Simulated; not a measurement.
Po⁸¹⁺ (Z = 84, 3 electrons) in the configuration [He] 2s1. Theory: Dirac Kohn-Sham, PBE, spin-unpolarised, spherical densities, finite nucleus (computed with the in-house radial solver).

Wanted: the number of electrons inside radius r (solid) and the radial density 4πr²ρ (dashed).

The count levels off at 3 electrons. Half of them lie within 0.0193 bohr, 90 % within 0.0735 bohr and 99 % within 0.119 bohr. The radial density has a single maximum, so no shell boundary shows.

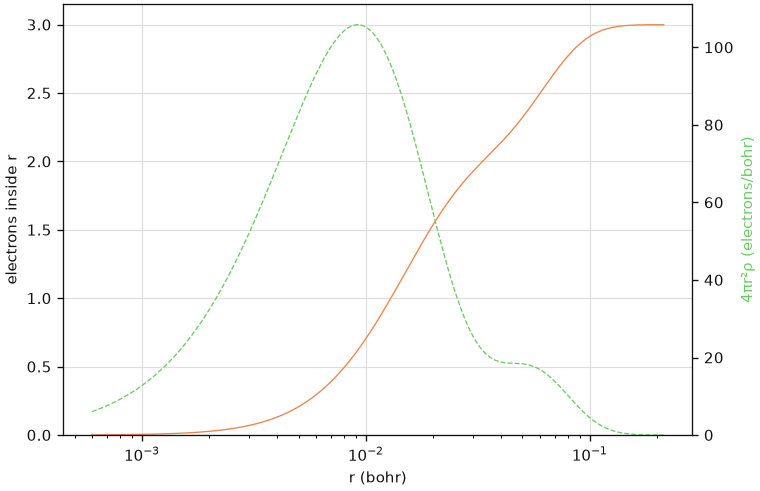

The run behind this took 0.04 s on one thread of Arm Neoverse N1. The host was shared with other jobs.
